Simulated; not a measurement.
# Molecular dynamics of WH4F2 (part 1 of 4)

WH4F2, computed with RKS BLYP-D4/def2-SVP.

It belongs to a series of runs on one base structure; here: dynamics from the start. Figures and captions count atoms from 1; the log counts them from 0 in places.

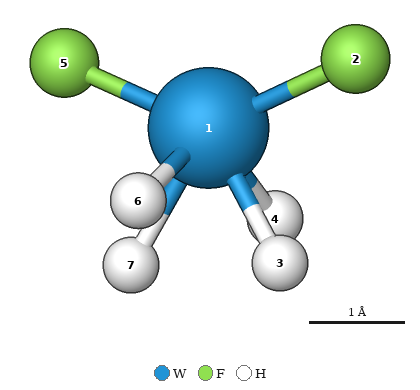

Fig. 1: The input geometry (ball-and-stick view, seen at a tilt; atoms are numbered from 1 in the order of the input). Sticks mark near contacts. Bond lengths as drawn: F–W 1.90 Å and H–W 1.69 to 1.70 Å.

Key numbers

| quantity | value |
| --- | --- |
| outcome | finished |
| mean temperature over the second half | 194 K |
| trajectory | 250 steps, 62.5 fs |
| ensemble | nvt_nose_hoover |
| temperature in the input | 300.0 K |
| time step | 0.25 fs |
| potential energy (last step) | −7319.8262 eV |
| mean-field energy (last step) | −7319.5827 eV |
| largest force (length of the vector) (last step) | 1.694 eV/Å |
| hardware | 2 threads of AMD EPYC (Zen 5), 32 GiB of memory available, shared host |
| wall time | 2.1 min (CPU time 4 min) |
| peak memory | 0.16 GiB |

Notes

So short a trajectory is not equilibrated. The thermostat's set value was ramped during the run, so the run isn't at equilibrium.

Input file
```yaml
crystal:
  periodic: [false, false, false]
  atoms:
    - { symbol: W, position_ang: [-0.340213, 0.0, 0.340213] }
    - { symbol: F, position_ang: [0.409207, 0.0, 2.089114] }
    - { symbol: H, position_ang: [1.314501, 0.0, -0.036449] }
    - { symbol: H, position_ang: [0.269585, 1.448922, -0.269585] }
    - { symbol: F, position_ang: [-2.089114, 0.0, -0.409207] }
    - { symbol: H, position_ang: [0.269585, -1.448922, -0.269585] }
    - { symbol: H, position_ang: [0.036449, 0.0, -1.314501] }
basis:
  gaussian: { orbitals: def2-SVP }
hamiltonian:
  xc: blyp
  dispersion: d4
md:
  timestep: 0.25
  n_steps: 250
  ensemble: nvt_nose_hoover
  temperature: 300.0
  initial_velocities: maxwell_boltzmann
  seed: 653335
  nose_hoover: { tau: 50.0, chain_length: 3 }
  temperature_schedule:
    - { n_steps: 62, end_temperature: 300.0 }
    - { n_steps: 188, end_temperature: 75.0 }
```

Launched with:
```bash
dft run input.yaml --threads 2 --pin off --max-ram 3072MiB --backend cpu --events-out ev --progress --plain --runs-dir out
```

What the program printed
```
Engine: dft, x86_64-unknown-linux-gnu
Functional definition: BLYP
  parameter beta = 0.0042
  parameter a = 0.04918
  parameter b = 0.132
  parameter c = 0.2533
  parameter d = 0.349
  exchange = b88_x(beta = beta)
  correlation = lyp_c(a = a, b = b, c = c, d = d)
835 factors; their error is unknown
mean field evaluation 1: about -7314.7457 eV, gradient 5.2e1 eV
mean field evaluation 2: about -7260.1102 eV, gradient 1.8e2 eV
mean field evaluation 4: about -7319.7193 eV, gradient 6.8e0 eV
mean field evaluation 8: about -7319.8031 eV, gradient 1.3e-1 eV
mean field evaluation 16: about -7319.7508 eV, gradient 6.0e-4 eV
mean field -7319.75082811 eV, -268.9958814279 hartree, gradient 2.8e-5 eV, S^2 0.000000; 0 other end points of the search recorded, 0 dependent functions left out
the calculation of the forces begins
reference -7319.75120257 eV, -268.9958951890 hartree; 18, 18 occupied and 62, 62 virtual orbitals, 835 factors
md step     0: t =     0.00 fs  T =   300.0 K (target 300.0 K)  F+E_penalty+E_count = -7319.99470387 eV  E_kin = 0.193890 eV  conserved = -7319.80081387 eV  (31 SCF iters)
these checks for a lower state are left out or cut short: starts, cluster_reference, orbital_swaps, neighbouring_geometries, increment
835 factors; their error is unknown
mean field -7319.75010327 eV, -268.9958547903 hartree, gradient 7.0e-6 eV, S^2 0.000000; 0 other end points of the search recorded, 0 dependent functions left out
the calculation of the forces begins
reference -7319.75047791 eV, -268.9958685581 hartree; 18, 18 occupied and 62, 62 virtual orbitals, 835 factors
md step     1: t =     0.25 fs  T =   298.6 K (target 300.0 K)  F+E_penalty+E_count = -7319.99381760 eV  E_kin = 0.193005 eV  conserved = -7319.80081270 eV  (35 SCF iters, 5 dispersion substeps)
[... from here on the SCF iterations and repeated set-up lines of each step are left out, up to the last step ...]
md step     2: t =     0.50 fs  T =   294.9 K (target 300.0 K)  F+E_penalty+E_count = -7319.99140480 eV  E_kin = 0.190596 eV  conserved = -7319.80080852 eV  (34 SCF iters, 5 dispersion substeps)
md step     3: t =     0.75 fs  T =   288.9 K (target 300.0 K)  F+E_penalty+E_count = -7319.98753427 eV  E_kin = 0.186733 eV  conserved = -7319.80080164 eV  (34 SCF iters, 5 dispersion substeps)
md step     4: t =     1.00 fs  T =   280.9 K (target 300.0 K)  F+E_penalty+E_count = -7319.98231935 eV  E_kin = 0.181528 eV  conserved = -7319.80079204 eV  (35 SCF iters, 5 dispersion substeps)
md step     5: t =     1.25 fs  T =   271.0 K (target 300.0 K)  F+E_penalty+E_count = -7319.97591545 eV  E_kin = 0.175137 eV  conserved = -7319.80078011 eV  (36 SCF iters, 5 dispersion substeps)
md step     6: t =     1.50 fs  T =   259.6 K (target 300.0 K)  F+E_penalty+E_count = -7319.96851470 eV  E_kin = 0.167752 eV  conserved = -7319.80076624 eV  (36 SCF iters, 5 dispersion substeps)
md step     7: t =     1.75 fs  T =   246.9 K (target 300.0 K)  F+E_penalty+E_count = -7319.96034007 eV  E_kin = 0.159596 eV  conserved = -7319.80075089 eV  (36 SCF iters, 5 dispersion substeps)
md step     8: t =     2.00 fs  T =   233.5 K (target 300.0 K)  F+E_penalty+E_count = -7319.95163807 eV  E_kin = 0.150914 eV  conserved = -7319.80073468 eV  (35 SCF iters, 5 dispersion substeps)
md step     9: t =     2.25 fs  T =   219.7 K (target 300.0 K)  F+E_penalty+E_count = -7319.94266989 eV  E_kin = 0.141968 eV  conserved = -7319.80071799 eV  (34 SCF iters, 5 dispersion substeps)
md step    10: t =     2.50 fs  T =   205.8 K (target 300.0 K)  F+E_penalty+E_count = -7319.93370276 eV  E_kin = 0.133025 eV  conserved = -7319.80070154 eV  (35 SCF iters, 5 dispersion substeps)
md step    11: t =     2.75 fs  T =   192.4 K (target 300.0 K)  F+E_penalty+E_count = -7319.92499970 eV  E_kin = 0.124346 eV  conserved = -7319.80068595 eV  (34 SCF iters, 5 dispersion substeps)
md step    12: t =     3.00 fs  T =   179.8 K (target 300.0 K)  F+E_penalty+E_count = -7319.91680963 eV  E_kin = 0.116180 eV  conserved = -7319.80067184 eV  (35 SCF iters, 5 dispersion substeps)
md step    13: t =     3.25 fs  T =   168.3 K (target 300.0 K)  F+E_penalty+E_count = -7319.90935780 eV  E_kin = 0.108752 eV  conserved = -7319.80065976 eV  (35 SCF iters, 5 dispersion substeps)
md step    14: t =     3.50 fs  T =   158.2 K (target 300.0 K)  F+E_penalty+E_count = -7319.90283721 eV  E_kin = 0.102254 eV  conserved = -7319.80065043 eV  (35 SCF iters, 5 dispersion substeps)
md step    15: t =     3.75 fs  T =   149.8 K (target 300.0 K)  F+E_penalty+E_count = -7319.89740009 eV  E_kin = 0.096839 eV  conserved = -7319.80064373 eV  (35 SCF iters, 5 dispersion substeps)
md step    16: t =     4.00 fs  T =   143.3 K (target 300.0 K)  F+E_penalty+E_count = -7319.89315371 eV  E_kin = 0.092613 eV  conserved = -7319.80064013 eV  (36 SCF iters, 5 dispersion substeps)
md step    17: t =     4.25 fs  T =   138.7 K (target 300.0 K)  F+E_penalty+E_count = -7319.89015561 eV  E_kin = 0.089633 eV  conserved = -7319.80063972 eV  (32 SCF iters, 5 dispersion substeps)
md step    18: t =     4.50 fs  T =   136.0 K (target 300.0 K)  F+E_penalty+E_count = -7319.88841250 eV  E_kin = 0.087908 eV  conserved = -7319.80064244 eV  (36 SCF iters, 5 dispersion substeps)
md step    19: t =     4.75 fs  T =   135.2 K (target 300.0 K)  F+E_penalty+E_count = -7319.88788113 eV  E_kin = 0.087393 eV  conserved = -7319.80064809 eV  (36 SCF iters, 5 dispersion substeps)
md step    20: t =     5.00 fs  T =   136.2 K (target 300.0 K)  F+E_penalty+E_count = -7319.88847149 eV  E_kin = 0.088000 eV  conserved = -7319.80065632 eV  (36 SCF iters, 5 dispersion substeps)
md step    21: t =     5.25 fs  T =   138.6 K (target 300.0 K)  F+E_penalty+E_count = -7319.89005193 eV  E_kin = 0.089598 eV  conserved = -7319.80066674 eV  (35 SCF iters, 5 dispersion substeps)
md step    22: t =     5.50 fs  T =   142.4 K (target 300.0 K)  F+E_penalty+E_count = -7319.89245582 eV  E_kin = 0.092020 eV  conserved = -7319.80067883 eV  (35 SCF iters, 5 dispersion substeps)
md step    23: t =     5.75 fs  T =   147.1 K (target 300.0 K)  F+E_penalty+E_count = -7319.89548950 eV  E_kin = 0.095075 eV  conserved = -7319.80069204 eV  (35 SCF iters, 5 dispersion substeps)
md step    24: t =     6.00 fs  T =   152.5 K (target 300.0 K)  F+E_penalty+E_count = -7319.89894081 eV  E_kin = 0.098550 eV  conserved = -7319.80070585 eV  (35 SCF iters, 5 dispersion substeps)
md step    25: t =     6.25 fs  T =   158.2 K (target 300.0 K)  F+E_penalty+E_count = -7319.90258779 eV  E_kin = 0.102225 eV  conserved = -7319.80071969 eV  (35 SCF iters, 5 dispersion substeps)
md step    26: t =     6.50 fs  T =   163.8 K (target 300.0 K)  F+E_penalty+E_count = -7319.90620740 eV  E_kin = 0.105877 eV  conserved = -7319.80073306 eV  (35 SCF iters, 5 dispersion substeps)
md step    27: t =     6.75 fs  T =   169.1 K (target 300.0 K)  F+E_penalty+E_count = -7319.90958339 eV  E_kin = 0.109290 eV  conserved = -7319.80074553 eV  (36 SCF iters, 5 dispersion substeps)
md step    28: t =     7.00 fs  T =   173.7 K (target 300.0 K)  F+E_penalty+E_count = -7319.91251365 eV  E_kin = 0.112263 eV  conserved = -7319.80075670 eV  (35 SCF iters, 5 dispersion substeps)
md step    29: t =     7.25 fs  T =   177.3 K (target 300.0 K)  F+E_penalty+E_count = -7319.91481646 eV  E_kin = 0.114614 eV  conserved = -7319.80076626 eV  (35 SCF iters, 5 dispersion substeps)
md step    30: t =     7.50 fs  T =   179.8 K (target 300.0 K)  F+E_penalty+E_count = -7319.91633585 eV  E_kin = 0.116186 eV  conserved = -7319.80077396 eV  (35 SCF iters, 5 dispersion substeps)
md step    31: t =     7.75 fs  T =   180.8 K (target 300.0 K)  F+E_penalty+E_count = -7319.91694571 eV  E_kin = 0.116854 eV  conserved = -7319.80077947 eV  (35 SCF iters, 5 dispersion substeps)
md step    32: t =     8.00 fs  T =   180.3 K (target 300.0 K)  F+E_penalty+E_count = -7319.91655356 eV  E_kin = 0.116525 eV  conserved = -7319.80078277 eV  (34 SCF iters, 5 dispersion substeps)
md step    33: t =     8.25 fs  T =   178.2 K (target 300.0 K)  F+E_penalty+E_count = -7319.91510262 eV  E_kin = 0.115141 eV  conserved = -7319.80078386 eV  (35 SCF iters, 5 dispersion substeps)
md step    34: t =     8.50 fs  T =   174.3 K (target 300.0 K)  F+E_penalty+E_count = -7319.91257328 eV  E_kin = 0.112682 eV  conserved = -7319.80078269 eV  (36 SCF iters, 5 dispersion substeps)
md step    35: t =     8.75 fs  T =   168.9 K (target 300.0 K)  F+E_penalty+E_count = -7319.90898375 eV  E_kin = 0.109166 eV  conserved = -7319.80077911 eV  (35 SCF iters, 5 dispersion substeps)
md step    36: t =     9.00 fs  T =   161.9 K (target 300.0 K)  F+E_penalty+E_count = -7319.90439026 eV  E_kin = 0.104648 eV  conserved = -7319.80077327 eV  (33 SCF iters, 5 dispersion substeps)
md step    37: t =     9.25 fs  T =   153.5 K (target 300.0 K)  F+E_penalty+E_count = -7319.89888557 eV  E_kin = 0.099220 eV  conserved = -7319.80076519 eV  (34 SCF iters, 5 dispersion substeps)
md step    38: t =     9.50 fs  T =   143.9 K (target 300.0 K)  F+E_penalty+E_count = -7319.89259740 eV  E_kin = 0.093010 eV  conserved = -7319.80075523 eV  (35 SCF iters, 5 dispersion substeps)
md step    39: t =     9.75 fs  T =   133.3 K (target 300.0 K)  F+E_penalty+E_count = -7319.88568497 eV  E_kin = 0.086174 eV  conserved = -7319.80074356 eV  (35 SCF iters, 5 dispersion substeps)
md step    40: t =    10.00 fs  T =   122.1 K (target 300.0 K)  F+E_penalty+E_count = -7319.87833514 eV  E_kin = 0.078900 eV  conserved = -7319.80073046 eV  (35 SCF iters, 5 dispersion substeps)
md step    41: t =    10.25 fs  T =   110.5 K (target 300.0 K)  F+E_penalty+E_count = -7319.87075736 eV  E_kin = 0.071395 eV  conserved = -7319.80071637 eV  (35 SCF iters, 5 dispersion substeps)
md step    42: t =    10.50 fs  T =    98.8 K (target 300.0 K)  F+E_penalty+E_count = -7319.86317722 eV  E_kin = 0.063885 eV  conserved = -7319.80070168 eV  (35 SCF iters, 5 dispersion substeps)
md step    43: t =    10.75 fs  T =    87.6 K (target 300.0 K)  F+E_penalty+E_count = -7319.85582945 eV  E_kin = 0.056603 eV  conserved = -7319.80068694 eV  (35 SCF iters, 5 dispersion substeps)
md step    44: t =    11.00 fs  T =    77.0 K (target 300.0 K)  F+E_penalty+E_count = -7319.84894976 eV  E_kin = 0.049785 eV  conserved = -7319.80067267 eV  (35 SCF iters, 5 dispersion substeps)
md step    45: t =    11.25 fs  T =    67.6 K (target 300.0 K)  F+E_penalty+E_count = -7319.84276637 eV  E_kin = 0.043658 eV  conserved = -7319.80065941 eV  (35 SCF iters, 5 dispersion substeps)
md step    46: t =    11.50 fs  T =    59.5 K (target 300.0 K)  F+E_penalty+E_count = -7319.83749121 eV  E_kin = 0.038435 eV  conserved = -7319.80064771 eV  (35 SCF iters, 5 dispersion substeps)
md step    47: t =    11.75 fs  T =    53.1 K (target 300.0 K)  F+E_penalty+E_count = -7319.83331138 eV  E_kin = 0.034301 eV  conserved = -7319.80063806 eV  (36 SCF iters, 5 dispersion substeps)
md step    48: t =    12.00 fs  T =    48.6 K (target 300.0 K)  F+E_penalty+E_count = -7319.83038122 eV  E_kin = 0.031413 eV  conserved = -7319.80063089 eV  (36 SCF iters, 5 dispersion substeps)
md step    49: t =    12.25 fs  T =    46.2 K (target 300.0 K)  F+E_penalty+E_count = -7319.82881548 eV  E_kin = 0.029885 eV  conserved = -7319.80062655 eV  (36 SCF iters, 5 dispersion substeps)
md step    50: t =    12.50 fs  T =    46.1 K (target 300.0 K)  F+E_penalty+E_count = -7319.82868395 eV  E_kin = 0.029789 eV  conserved = -7319.80062525 eV  (36 SCF iters, 5 dispersion substeps)
md step    51: t =    12.75 fs  T =    48.2 K (target 300.0 K)  F+E_penalty+E_count = -7319.83000796 eV  E_kin = 0.031147 eV  conserved = -7319.80062709 eV  (36 SCF iters, 5 dispersion substeps)
md step    52: t =    13.00 fs  T =    52.5 K (target 300.0 K)  F+E_penalty+E_count = -7319.83275888 eV  E_kin = 0.033933 eV  conserved = -7319.80063202 eV  (35 SCF iters, 5 dispersion substeps)
md step    53: t =    13.25 fs  T =    58.9 K (target 300.0 K)  F+E_penalty+E_count = -7319.83685885 eV  E_kin = 0.038070 eV  conserved = -7319.80063987 eV  (35 SCF iters, 5 dispersion substeps)
md step    54: t =    13.50 fs  T =    67.2 K (target 300.0 K)  F+E_penalty+E_count = -7319.84218354 eV  E_kin = 0.043438 eV  conserved = -7319.80065031 eV  (35 SCF iters, 5 dispersion substeps)
md step    55: t =    13.75 fs  T =    77.2 K (target 300.0 K)  F+E_penalty+E_count = -7319.84856692 eV  E_kin = 0.049872 eV  conserved = -7319.80066295 eV  (31 SCF iters, 5 dispersion substeps)
md step    56: t =    14.00 fs  T =    88.5 K (target 300.0 K)  F+E_penalty+E_count = -7319.85580775 eV  E_kin = 0.057173 eV  conserved = -7319.80067729 eV  (35 SCF iters, 5 dispersion substeps)
md step    57: t =    14.25 fs  T =   100.7 K (target 300.0 K)  F+E_penalty+E_count = -7319.86367728 eV  E_kin = 0.065114 eV  conserved = -7319.80069279 eV  (35 SCF iters, 5 dispersion substeps)
md step    58: t =    14.50 fs  T =   113.6 K (target 300.0 K)  F+E_penalty+E_count = -7319.87192791 eV  E_kin = 0.073450 eV  conserved = -7319.80070886 eV  (35 SCF iters, 5 dispersion substeps)
md step    59: t =    14.75 fs  T =   126.8 K (target 300.0 K)  F+E_penalty+E_count = -7319.88030232 eV  E_kin = 0.081924 eV  conserved = -7319.80072493 eV  (35 SCF iters, 5 dispersion substeps)
md step    60: t =    15.00 fs  T =   139.7 K (target 300.0 K)  F+E_penalty+E_count = -7319.88854266 eV  E_kin = 0.090280 eV  conserved = -7319.80074046 eV  (35 SCF iters, 5 dispersion substeps)
md step    61: t =    15.25 fs  T =   152.0 K (target 300.0 K)  F+E_penalty+E_count = -7319.89639939 eV  E_kin = 0.098269 eV  conserved = -7319.80075492 eV  (35 SCF iters, 5 dispersion substeps)
md step    62: t =    15.50 fs  T =   163.5 K (target 300.0 K)  F+E_penalty+E_count = -7319.90363957 eV  E_kin = 0.105658 eV  conserved = -7319.80076786 eV  (35 SCF iters, 5 dispersion substeps)
md step    63: t =    15.75 fs  T =   173.7 K (target 299.4 K)  F+E_penalty+E_count = -7319.91005423 eV  E_kin = 0.112236 eV  conserved = -7319.80077887 eV  (35 SCF iters, 5 dispersion substeps)
md step    64: t =    16.00 fs  T =   182.3 K (target 298.2 K)  F+E_penalty+E_count = -7319.91546488 eV  E_kin = 0.117826 eV  conserved = -7319.80078765 eV  (35 SCF iters, 5 dispersion substeps)
md step    65: t =    16.25 fs  T =   189.2 K (target 297.0 K)  F+E_penalty+E_count = -7319.91972867 eV  E_kin = 0.122282 eV  conserved = -7319.80079386 eV  (35 SCF iters, 5 dispersion substeps)
md step    66: t =    16.50 fs  T =   194.2 K (target 295.8 K)  F+E_penalty+E_count = -7319.92274289 eV  E_kin = 0.125499 eV  conserved = -7319.80079747 eV  (35 SCF iters, 5 dispersion substeps)
md step    67: t =    16.75 fs  T =   197.1 K (target 294.6 K)  F+E_penalty+E_count = -7319.92444755 eV  E_kin = 0.127417 eV  conserved = -7319.80079829 eV  (35 SCF iters, 5 dispersion substeps)
md step    68: t =    17.00 fs  T =   198.1 K (target 293.4 K)  F+E_penalty+E_count = -7319.92482748 eV  E_kin = 0.128017 eV  conserved = -7319.80079639 eV  (35 SCF iters, 5 dispersion substeps)
md step    69: t =    17.25 fs  T =   197.0 K (target 292.2 K)  F+E_penalty+E_count = -7319.92391260 eV  E_kin = 0.127328 eV  conserved = -7319.80079171 eV  (36 SCF iters, 5 dispersion substeps)
md step    70: t =    17.50 fs  T =   194.1 K (target 291.0 K)  F+E_penalty+E_count = -7319.92177743 eV  E_kin = 0.125421 eV  conserved = -7319.80078429 eV  (36 SCF iters, 5 dispersion substeps)
md step    71: t =    17.75 fs  T =   189.4 K (target 289.8 K)  F+E_penalty+E_count = -7319.91853927 eV  E_kin = 0.122412 eV  conserved = -7319.80077443 eV  (36 SCF iters, 5 dispersion substeps)
md step    72: t =    18.00 fs  T =   183.3 K (target 288.6 K)  F+E_penalty+E_count = -7319.91435466 eV  E_kin = 0.118455 eV  conserved = -7319.80076241 eV  (35 SCF iters, 5 dispersion substeps)
md step    73: t =    18.25 fs  T =   176.0 K (target 287.4 K)  F+E_penalty+E_count = -7319.90941482 eV  E_kin = 0.113739 eV  conserved = -7319.80074863 eV  (31 SCF iters, 5 dispersion substeps)
```
